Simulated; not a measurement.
# Collinear magnetic orders of 1 ML Co on Nb(110), 1 substrate layers

Wanted: the moments of 1 ML Co on Nb(110), 1 substrate layers and the energy of each order that was tried.

Program: an electronic-structure code. Level of theory: PBE; plane-wave spin-polarised DFT, collinear, PAW, relaxation of atoms; PAW set soft_1. Results are calculated unless marked as measured.

## 1. The structure

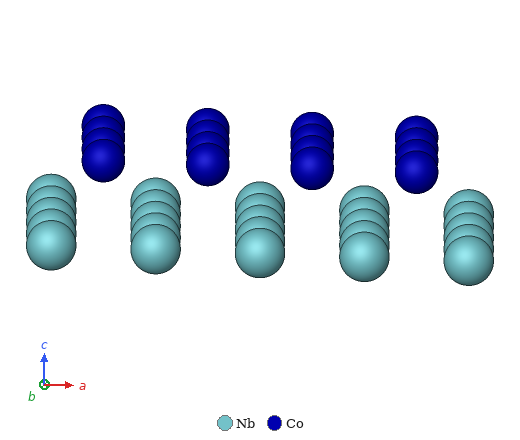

The starting structure, seen nearly edge on (niobium teal, cobalt blue). 4×4×1 cells are drawn. Some periodic images of atoms are drawn too.

The cell holds 2 atoms: 1 Nb and 1 Co. Its edges and angles: a = 2.882 Å, b = 2.882 Å, c = 16.115 Å, α = 90.0°, β = 90.0°, γ = 109.5°. pseudomorphic film on a typed substrate lattice, hard-sphere layer spacings, unrelaxed, 14 A of vacuum. Vacuum lies along c.

Coordinates:

```cif
data_structure
_symmetry_space_group_name_H-M 'P 1'
_symmetry_Int_Tables_number 1
_cell_length_a 2.8820
_cell_length_b 2.8820
_cell_length_c 16.1149
_cell_angle_alpha 90.000
_cell_angle_beta 90.000
_cell_angle_gamma 109.471
_cell_volume 126.20
loop_
_atom_site_label
_atom_site_type_symbol
_atom_site_fract_x
_atom_site_fract_y
_atom_site_fract_z
_atom_site_occupancy
Nb1 Nb 0.00000 0.00000 0.43438 1
Co2 Co 0.50000 0.50000 0.56562 1
```

## 2. Coarse relaxation

The free atoms are relaxed at fixed cell.

input.yaml reads:

```yaml
crystal:
  lattice:
    - [1.66395, -2.353181, 0.0]
    - [1.66395, 2.353181, 0.0]
    - [0.0, 0.0, 16.114917]
  atoms:
    - { symbol: Nb, position: [0.0, 0.0, 0.43438] }
    - { symbol: Co, position: [0.5, 0.5, 0.56562], spin: 2.0 }
magnetization:
  spin_polarized: true
kpoints:
  mp_grid: { grid: [10, 10, 1] }
hamiltonian:
  xc: pbe
  pseudopotentials: { kind: paw, paw: { folder: soft_1 } }
scf:
  occupations: { method: fermi_dirac, width: 0.15 }
  lower_state_search: "off"
relax:
  adjacent_minimum: "off"
  f_tol: 0.05
  max_steps: 40
```

Launch:

```bash
$ dft run input.yaml --threads 4 --pin off --max-ram 8192MiB --backend cpu --events-out ev --progress --plain --runs-dir out
```

Numbers of over 12 decimals in the logs are rounded to 6 here.

The program printed:

```text
band count auto-derived: 21 (N_el = 30.0; filled up to band 15; 20 by the electrons, moments and atoms)
Engine: dft, aarch64-unknown-linux-gnu
Pseudopotentials: kind: paw
Pseudopotential: Nb, paw, valence charge 13, recommended cutoff 420 eV (normal), soft_1/Nb.paw
Pseudopotential: Co, paw, valence charge 17, recommended cutoff 420 eV (normal), soft_1/Co.paw
Functional definition: PBE
  parameter kappa = 0.804
  parameter beta = 0.066725
  exchange = pbe_x(kappa = kappa, mu = beta*pi^2/3)
  correlation = pbe_c(beta = beta)
Crystal: 2 atoms, lattice volume = 126.198 Å³
Basis set: ecut = 420 eV, 2483 PW (Γ), exchange–correlation on 40×40×216 points (8 copies of the dense FFT grid, shifted against one another)
Bands: 21, of which v1, the nominal top of the filled ones, is band 15 counted from 1 (14 counted from 0)
Symmetry: 4 space group operations
Space group: Cmm2 (ITA 35), of the structure as read, at distance tolerance 5.0e-5 Å
Magnetic group: BNS 35.165 (UNI 263), of the structure as read, at distance tolerance 5.0e-5 Å
k-points: 31 of 100
Non-local potential: Nb, projectors of the file, l = 0: 3, l = 1: 2, l = 2: 2, l = 3: 1
Non-local potential: Co, projectors of the file, l = 0: 3, l = 1: 2, l = 2: 3, l = 3: 1
PAW form: soft (Blöchl's): semilocal exchange-correlation on the pseudo side does not see the compensation charge
PAW one-centre angular grid: Nb, 590 points (default); XC on 64 Gauss nodes
PAW one-centre angular grid: Co, 590 points (default); XC on 64 Gauss nodes
Initial density: superposition of atomic densities (neutral atoms: chi_scale 0, normalization atom)
Starting moments: Σ|m| = 2 μB on 1 of 2 sites
Initial wavefunctions: pseudopotential atomic-orbital guess
Functional: x = pbe(κ = 0.804, μ = 0.219515), c = pbe(β = 0.066725)
SCF iter   1: F=—  HF=-9679.912724 eV  |F-HF|=—  |Δ(HF+E_count)|=         —  Δρ=1.54e-1 (↑3.92e-2 ↓1.54e-1)  dr2=8.38e1  dr2_m=4.57e0  M=0.276 μB ∫|m|=0.408 μB  β_m=0.30  ethr=3.10e-3  ⟨swp⟩=7.1  Hψ=6680  notcnv=0
preconditioner: auto → LDOS  [metal: Δε(μ)=0.015 eV  Ē_g=5.751 eV  σ=0.150 eV  W_gap=0.03  n_scr=10 (ndim 8)  ℏωp=12.4 eV  f_vac=0.605  D(μ)=1.86/eV (n_scr^D=8)]
spin=Collinear: LDOS preconditioning applied to the charge; magnetization (m = ρ↑ − ρ↓) channel mixes plain (no charge-response kernel on spin).
SCF iter   2: F=—  HF=-9676.422181 eV  |F-HF|=—  |Δ(HF+E_count)|=    3.49e0  Δρ=3.92e-2 (↑1.79e-2 ↓3.92e-2)  dr2=1.38e1  dr2_m=2.54e-1  M=0.952 μB ∫|m|=1.112 μB  β_m=0.30  ethr=3.10e-3  ⟨swp⟩=3.5  Hψ=3294  notcnv=0
SCF iter   3: F=—  HF=-9675.795400 eV  |F-HF|=—  |Δ(HF+E_count)|=   6.27e-1  Δρ=2.15e-2 (↑9.25e-3 ↓2.15e-2)  dr2=5.15e-1  dr2_m=1.89e-1  M=1.494 μB ∫|m|=1.668 μB  β_m=1.00  ethr=3.10e-3  ⟨swp⟩=2.4  Hψ=2455  notcnv=0
SCF iter   4: F=—  HF=-9675.777315 eV  |F-HF|=—  |Δ(HF+E_count)|=   1.81e-2  Δρ=8.47e-3 (↑6.94e-3 ↓8.47e-3)  dr2=3.82e-1  dr2_m=2.22e-3  M=1.423 μB ∫|m|=1.681 μB  β_m=0.30  ethr=1.72e-3  ⟨swp⟩=2.3  Hψ=2093  notcnv=0
SCF iter   5: F=—  HF=-9675.852596 eV  |F-HF|=—  |Δ(HF+E_count)|=   7.53e-2  Δρ=2.36e-2 (↑3.68e-3 ↓2.36e-2)  dr2=1.67e0  dr2_m=1.65e-1  M=1.724 μB ∫|m|=1.994 μB  β_m=1.00  ethr=1.27e-3  ⟨swp⟩=2.4  Hψ=2039  notcnv=0
SCF iter   6: F=—  HF=-9675.785402 eV  |F-HF|=—  |Δ(HF+E_count)|=   6.72e-2  Δρ=5.25e-3 (↑5.25e-3 ↓2.48e-3)  dr2=1.70e-1  dr2_m=3.15e-3  M=1.661 μB ∫|m|=1.970 μB  β_m=0.30  ethr=1.27e-3  ⟨swp⟩=1.7  Hψ=1597  notcnv=0
SCF iter   7: F=—  HF=-9675.829534 eV  |F-HF|=—  |Δ(HF+E_count)|=   4.41e-2  Δρ=2.60e-3 (↑2.60e-3 ↓2.37e-3)  dr2=1.56e-3  dr2_m=6.75e-3  M=1.621 μB ∫|m|=1.940 μB  β_m=0.30  ethr=5.68e-4  ⟨swp⟩=1.6  Hψ=1458  notcnv=0
Mixer restart at iter 7: flushing history
spin-set hold released at iteration 7 (site moments contracting): the magnetisation degrees of freedom join the quasi-Newton model from the next iteration; the mixer history was flushed
SCF iter   8: F=—  HF=-9675.852933 eV  |F-HF|=—  |Δ(HF+E_count)|=   2.34e-2  Δρ=1.47e-3 (↑1.47e-3 ↓6.77e-4)  dr2=5.81e-3  dr2_m=7.68e-4  M=1.641 μB ∫|m|=1.966 μB  β_m=0.65  ethr=5.19e-6  ⟨swp⟩=2.0  Hψ=2307  notcnv=0
SCF iter   9: F=—  HF=-9675.876343 eV  |F-HF|=—  |Δ(HF+E_count)|=   2.34e-2  Δρ=3.01e-3 (↑5.84e-4 ↓3.01e-3)  dr2=2.32e-2  dr2_m=3.19e-3  M=1.679 μB ∫|m|=2.020 μB  β_m=0.78  ethr=5.19e-6  ⟨swp⟩=2.0  Hψ=2276  notcnv=0
SCF iter  10: F=—  HF=-9675.881260 eV  |F-HF|=—  |Δ(HF+E_count)|=   4.92e-3  Δρ=2.90e-3 (↑1.75e-3 ↓2.90e-3)  dr2=3.11e-2  dr2_m=4.24e-4  M=1.723 μB ∫|m|=2.081 μB  β_m=0.66  ethr=5.19e-6  ⟨swp⟩=2.1  Hψ=2377  notcnv=0
SCF iter  11: F=—  HF=-9675.879357 eV  |F-HF|=—  |Δ(HF+E_count)|=   1.90e-3  Δρ=9.72e-4 (↑9.72e-4 ↓3.80e-4)  dr2=2.52e-3  dr2_m=4.54e-4  M=1.703 μB ∫|m|=2.063 μB  β_m=0.83  ethr=5.19e-6  ⟨swp⟩=2.0  Hψ=2317  notcnv=0
SCF iter  12: F=—  HF=-9675.880535 eV  |F-HF|=—  |Δ(HF+E_count)|=   1.18e-3  Δρ=6.72e-4 (↑4.55e-4 ↓6.72e-4)  dr2=1.29e-3  dr2_m=2.11e-5  M=1.698 μB ∫|m|=2.059 μB  β_m=0.68  ethr=5.19e-6  ⟨swp⟩=2.5  Hψ=1968  notcnv=0
SCF iter  13: F=—  HF=-9675.880474 eV  |F-HF|=—  |Δ(HF+E_count)|=   6.11e-5  Δρ=1.04e-4 (↑7.47e-5 ↓1.04e-4)  dr2=9.89e-6  dr2_m=7.26e-6  M=1.692 μB ∫|m|=2.053 μB  β_m=0.69  ethr=2.08e-7  ⟨swp⟩=3.8  Hψ=4822  notcnv=0
SCF iter  14: F=-9675.880491 eV  HF=-9675.880491 eV  |F-HF|=7.07e-8  |Δ(HF+E_count)|=   1.75e-5  Δρ=5.89e-5 (↑1.86e-5 ↓5.89e-5)  dr2=4.06e-6  dr2_m=1.44e-6  M=1.691 μB ∫|m|=2.053 μB  ethr=3.30e-8  ⟨swp⟩=4.0  Hψ=3839  notcnv=0
SCF 1 converged in 14 iterations: F = -9675.880491 eV  dr2 = 4.06e-6
[...]
relax step   1: F+E_penalty+E_count = -9675.88049123 eV  Δ(F+E_penalty+E_count) = +0.000e0 eV  max|allowed force component| = 1.448e0 eV/Å  Δτ_max = 0.0000 Å  (14 SCF iters, dr2 threshold 6.25e-5 eV, accepted)
[...]
relax step   2: F+E_penalty+E_count = -9676.21742895 eV  Δ(F+E_penalty+E_count) = -3.369e-1 eV  max|allowed force component| = 4.272e-2 eV/Å  Δτ_max = 0.1950 Å  (9 SCF iters, dr2 threshold 1.00e-4 eV, accepted)
[...]
relax step   3: F+E_penalty+E_count = -9676.21744426 eV  Δ(F+E_penalty+E_count) = -1.531e-5 eV  max|allowed force component| = 4.099e-2 eV/Å  Δτ_max = 0.0000 Å  (8 SCF iters, accepted)
SCF converged after 8 iterations
Magnetization: 1.5606 μB (15.7803 up, 14.2197 down)
Absolute magnetization: 1.7498 μB (∫|ρ↑−ρ↓|, with the PAW one-centre terms)
Spin contamination: 0.0875 ħ² per cell (⟨S²⟩ above its minimum at these occupations)
Per-site moments (μB) at R_I (Å): [(0.094137, 0.988631), (1.312787, 0.988631)]
Free energy (F): -9676.217444 eV
Harris-Foulkes:  -9676.217444 eV  (|F-HF|=9.46e-9)
Internal energy: -9675.975268 eV  (E = F + TS)
E sigma→0 (E₀):  -9676.096356 eV
Entropy (-TS):   -0.242176 eV (-121.088 meV/atom)
Fermi energy:    1.013634 eV
--- Per-component energies (eV) ---
  E_band       = -831.549504
  E_kinetic    = 661.493392
  E_local      = -21601.630850  (includes V_loc(G=0)·N_el)
  E_nonlocal   = 534.253235
  E_hartree    = 10283.688034
  E_xc         = -254.113364
  E_vxc        = -314.075445  (∫ρ·V_xc dr)
  E_paw        = -4657.483431  (= ΣΔE_a)
  E_vpaw       = -678.966965  (= ΣTr[D̂ρ^β])
  E_aug_tail   = 0.000027  (compensation charges beyond the density's cutoff)
  E_ewald      = 5357.817689
  E_smearing   = -0.242176  (= −TS)
  E_closure    = 0.000000  (closes the sum)
  Σ components = -9676.217444   (vs F -9676.217444, Δ=0.00e0)
--- Forces (eV/Å), atoms counted from 1 ---
  atom   1  Nb     0.00000000     0.00000000    -0.04093581
  atom   2  Co    -0.00000000    -0.00000000     0.04104995
  max |Σ_I F_I| component: 1.14e-4 eV/Å
--- Relaxed structure (3 steps of the walk, 3 accepted, 0 SCFs on fresh bases) ---
  F+E_penalty+E_count = -9676.21744426 eV   max|allowed force component| = 4.099e-2 eV/Å
  atoms:
    - { symbol: Nb, position: [-3.252704254964184e-18, -3.252704254964181e-18, 0.446481] }
    - { symbol: Co, position: [0.500000, 0.500000, 0.553519] }
```

The job ended after 13 s (4 threads of Arm Neoverse V1, shared host; peak memory 0.48 GiB; 51 s of CPU time).

Relaxation path:

```tsv
step	energy less that of the first step (eV)	largest force component (eV/Å)
1	0.0000	1.4476
2	-0.3369	0.0427
3	-0.3370	0.0410
```

Forces are held to the 4 operations that the run works with; a distortion that breaks them can't arise in this run.

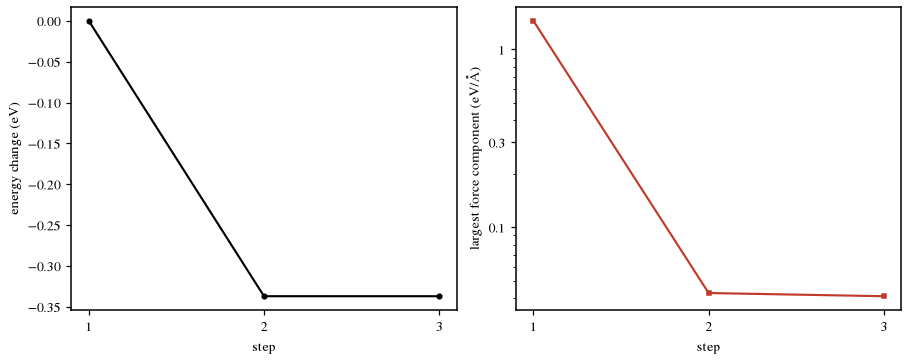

Energy and largest force along the relaxation.

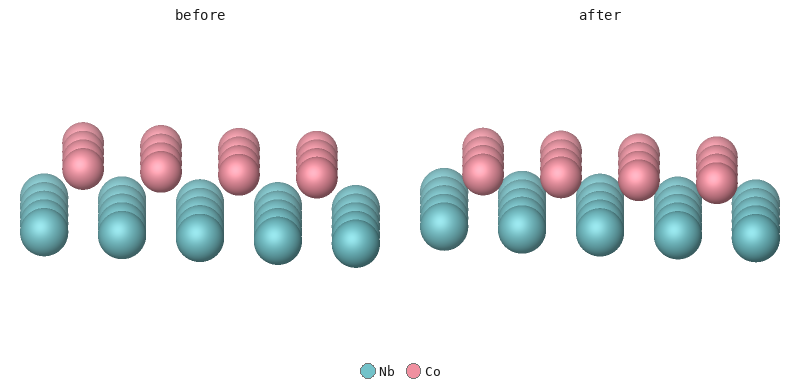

Before and after, at one scale.

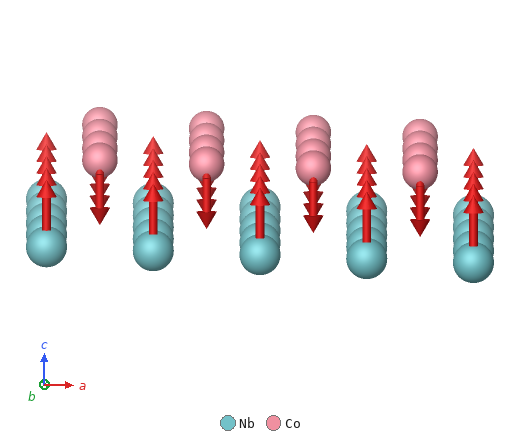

Displacements in the relaxation, exaggerated; the longest in the cell stands for 0.19 Å. 4×4×1 cells are drawn. Some periodic images of atoms are drawn too.

The atoms that moved most (Å):

```tsv
atom	dx	dy	dz	length
Nb1	0.000	0.000	0.195	0.195
Co2	0.000	0.000	-0.195	0.195
```

Final coordinates:

```xyz
2
Lattice="1.6640 -2.3532 0.0000 1.6640 2.3532 0.0000 0.0000 0.0000 16.1149" Properties=species:S:1:pos:R:3
Nb    0.0000    0.0000    7.1950
Co    1.6639    0.0000    8.9199
```

The relaxation ends 168 meV an atom lower, with a largest force component of 0.041 eV/Å.

## 3. Relaxation

The relaxation goes on from the geometry reached so far.

input.yaml, the sections that differ from step 2:

```yaml
crystal:
  lattice:
    - [1.66395, -2.353181, 0.0]
    - [1.66395, 2.353181, 0.0]
    - [0.0, 0.0, 16.114917]
  atoms:
    - { symbol: Nb, position: [0.0, 0.0, 0.44648059] }
    - { symbol: Co, position: [0.5, 0.5, 0.55351941], spin: 2.0 }
kpoints:
  mp_grid: { grid: [14, 14, 1] }
relax:
  adjacent_minimum: "off"
  f_tol: 0.01
  max_steps: 60
# magnetization, hamiltonian, scf: as in step 2
```

The program printed:

```text
[...]
Crystal: 2 atoms, lattice volume = 126.198 Å³
Basis set: ecut = 420 eV, 2483 PW (Γ), exchange–correlation on 40×40×216 points (8 copies of the dense FFT grid, shifted against one another)
Bands: 21, of which v1, the nominal top of the filled ones, is band 15 counted from 1 (14 counted from 0)
Symmetry: 4 space group operations
[...]
k-points: 57 of 196
[...]
Starting moments: Σ|m| = 2 μB on 1 of 2 sites
[...]
SCF iter   1: F=—  HF=-9680.376906 eV  |F-HF|=—  |Δ(HF+E_count)|=         —  Δρ=1.43e-1 (↑3.43e-2 ↓1.43e-1)  dr2=6.53e1  dr2_m=4.19e0  M=0.417 μB ∫|m|=0.501 μB  β_m=0.30  ethr=3.10e-3  ⟨swp⟩=7.7  Hψ=13549  notcnv=0
[...]
SCF iter  16: F=-9676.216576 eV  HF=-9676.216576 eV  |F-HF|=1.87e-7  |Δ(HF+E_count)|=   3.06e-6  Δρ=1.20e-5 (↑9.86e-6 ↓1.20e-5)  dr2=3.71e-7  dr2_m=3.24e-8  M=1.567 μB ∫|m|=1.753 μB  ethr=4.20e-9  ⟨swp⟩=2.7  Hψ=9003  notcnv=0
SCF 1 converged in 16 iterations: F = -9676.216576 eV  dr2 = 3.71e-7
[...]
relax step   1: F+E_penalty+E_count = -9676.21657593 eV  Δ(F+E_penalty+E_count) = +0.000e0 eV  max|allowed force component| = 3.541e-2 eV/Å  Δτ_max = 0.0000 Å  (16 SCF iters, dr2 threshold 2.50e-6 eV, accepted)
[...]
relax step   2: F+E_penalty+E_count = -9676.21665392 eV  Δ(F+E_penalty+E_count) = -7.799e-5 eV  max|allowed force component| = 1.286e-2 eV/Å  Δτ_max = 0.0016 Å  (7 SCF iters, accepted)
[...]
relax step   3: F+E_penalty+E_count = -9676.21666605 eV  Δ(F+E_penalty+E_count) = -1.213e-5 eV  max|allowed force component| = 2.244e-4 eV/Å  Δτ_max = 0.0009 Å  (7 SCF iters, accepted)
SCF converged after 7 iterations
Magnetization: 1.5701 μB (15.7851 up, 14.2149 down)
Absolute magnetization: 1.7607 μB (∫|ρ↑−ρ↓|, with the PAW one-centre terms)
[...]
Per-site moments (μB) at R_I (Å): [(0.097690, 0.990139), (1.315828, 0.990139)]
Free energy (F): -9676.216666 eV
[...]
Internal energy: -9675.972441 eV  (E = F + TS)
E sigma→0 (E₀):  -9676.094554 eV
Entropy (-TS):   -0.244225 eV (-122.112 meV/atom)
Fermi energy:    1.013692 eV
[...]
--- Forces (eV/Å), atoms counted from 1 ---
  atom   1  Nb     0.00000000     0.00000000    -0.00017867
  atom   2  Co    -0.00000000     0.00000000     0.00027011
  max |Σ_I F_I| component: 9.14e-5 eV/Å
--- Relaxed structure (3 steps of the walk, 3 accepted, 0 SCFs on fresh bases) ---
  F+E_penalty+E_count = -9676.21666605 eV   max|allowed force component| = 2.244e-4 eV/Å
  atoms:
    - { symbol: Nb, position: [0, 0, 0.446323] }
    - { symbol: Co, position: [0.500000, 0.500000, 0.553677] }
```

Wall time 22 s (4 threads); peak memory 0.58 GiB.

No atom moved by 0.005 Å in the relaxation.

## 4. Run 1 (ferro +)

A self-consistent run from these starting moments shows which magnetic state they lead to.

All moments start parallel, the simplest order.

input.yaml, the sections that differ from step 3:

```yaml
crystal:
  lattice:
    - [1.66395, -2.353181, 0.0]
    - [1.66395, 2.353181, 0.0]
    - [0.0, 0.0, 16.114917]
  atoms:
    - { symbol: Nb, position: [0.0, 0.0, 0.44632309] }
    - { symbol: Co, position: [0.5, 0.5, 0.55367691], spin: 2.0 }
checkpoint:
  write: ground.run
  compress: false
  write_wavefunctions: false
  write_every: 100000
# magnetization, kpoints, hamiltonian, scf: as in step 3
# relax: removed
```

The program printed:

```text
[...]
Crystal: 2 atoms, lattice volume = 126.198 Å³
Basis set: ecut = 420 eV, 2483 PW (Γ)
Bands: 21, of which v1, the nominal top of the filled ones, is band 15 counted from 1 (14 counted from 0)
Symmetry: 4 space group operations
[...]
k-points: 57 of 196
[...]
Starting moments: Σ|m| = 2 μB on 1 of 2 sites
[...]
SCF iter   1: F=—  HF=-9680.376269 eV  |F-HF|=—  |Δ(HF+E_count)|=         —  Δρ=1.43e-1 (↑3.44e-2 ↓1.43e-1)  dr2=6.55e1  dr2_m=4.19e0  M=0.414 μB ∫|m|=0.499 μB  β_m=0.30  ethr=3.10e-3  ⟨swp⟩=7.7  Hψ=13549  notcnv=0
[...]
SCF iter  17: F=-9676.216647 eV  HF=-9676.216647 eV  |F-HF|=8.80e-9  |Δ(HF+E_count)|=   3.41e-7  Δρ=2.08e-6 (↑1.95e-6 ↓2.08e-6)  dr2=6.88e-9  dr2_m=3.43e-9  M=1.570 μB ∫|m|=1.758 μB  ethr=3.33e-10  ⟨swp⟩=2.6  Hψ=4822  notcnv=0
SCF 1 converged in 17 iterations: F = -9676.216647 eV  dr2 = 6.88e-9
[...]
SCF converged after 17 iterations
Magnetization: 1.5696 μB (15.7848 up, 14.2152 down)
Absolute magnetization: 1.7602 μB (∫|ρ↑−ρ↓|, with the PAW one-centre terms)
[...]
Per-site moments (μB) at R_I (Å): [(0.097546, 0.990139), (1.315715, 0.990139)]
Free energy (F): -9676.216647 eV
[...]
Internal energy: -9675.972396 eV  (E = F + TS)
E sigma→0 (E₀):  -9676.094521 eV
Entropy (-TS):   -0.244251 eV (-122.126 meV/atom)
Fermi energy:    1.013687 eV
[...]
```

Wall time 11 s (4 threads); peak memory 0.53 GiB; 42 s of CPU time.

Reading the cycles: dr2 is the Hartree energy of the density residual (eV), the measure of convergence; HF is the Harris–Foulkes estimate of the energy, which meets the free energy F at convergence.

Site moment by atom:

```tsv
atom	site moment (μB)
Nb1	0.10
Co2	1.32
```

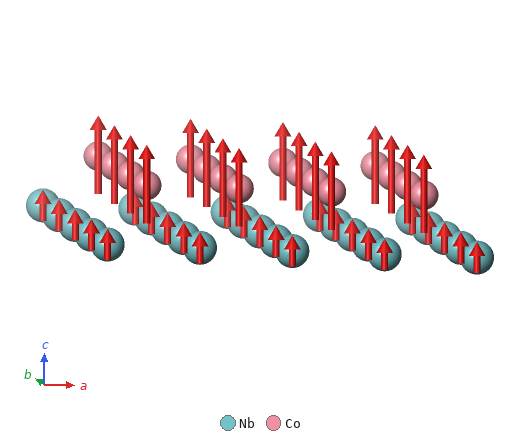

Site moment as arrows, the longest 1.32 μB. Up and down stand for the sign. Arrows give size and sign along the axis of quantisation, drawn up and down the page. Each arrow also spans its atom, so small moments look longer than they are. 4×4×1 cells are drawn. Some periodic images of atoms are drawn too.

The run ends ferromagnetic, with moments up to 1.32 μB.

(Continued in part 2 of 2.)

[Logs and program files are shortened in this print: banners, set-up blocks, solver, clock and traceback lines can be left out without a mark of their own.]

[Logs are printed without paths, hosts, clocks, repeated set-up lines and the standing remarks that a program may print on its own settings, such as how far it seeks lower states.]

[Hosts, paths, dates, database ids (printed as entryN), source tags and the programs' standing remarks are cut or masked in the printed files.]

[Where a cell is said to come from a database of computed structures, the database is the Materials Project.]
